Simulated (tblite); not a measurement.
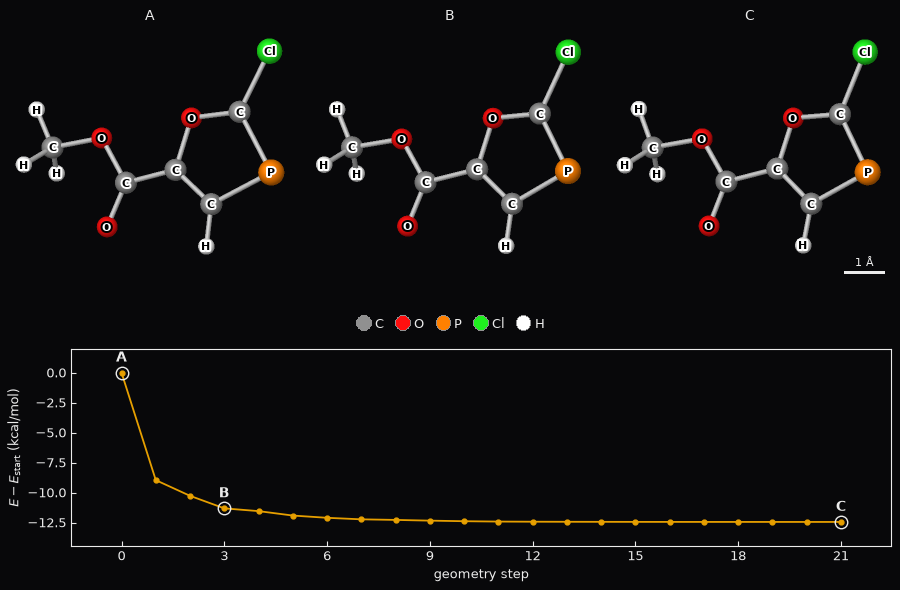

Frames of a relaxation of C5H4ClO3P, marked on the history of the run. Style: ball-and-stick. Shown at a tilt.

Method: GFN2-xTB geometry optimisation, gas phase in tblite 0.8.0. 

What happens along the run?

Answer. The atom that moves furthest after the best rigid fit is the Cl atom (0.12 Å). Largest moves by element: Cl 0.12 Å, P 0.10 Å, H 0.09 Å, C 0.06 Å, O 0.06 Å. Among the contacts that change: C–P 1.845 → 1.729 Å, C–P 1.852 → 1.758 Å, C–O 1.378 → 1.333 Å, C–C 1.438 → 1.473 Å. Among the angles between lasting bonds that change: Cl–C–O 122.3° → 115.4°, P–C–Cl 121.1° → 127.7°, P–C–H 119.6° → 125.8°. After 21 geometry steps the energy has fallen by 12.5 kcal/mol. Cost: 0.23 s on 1 thread of AMD EPYC 7B13, with other jobs on the host. From step 0 to 3: the P atom moves most (0.10 Å), energy −11.3 kcal/mol. From step 3 to 21: the Cl atom moves most (0.09 Å), energy −1.13 kcal/mol.
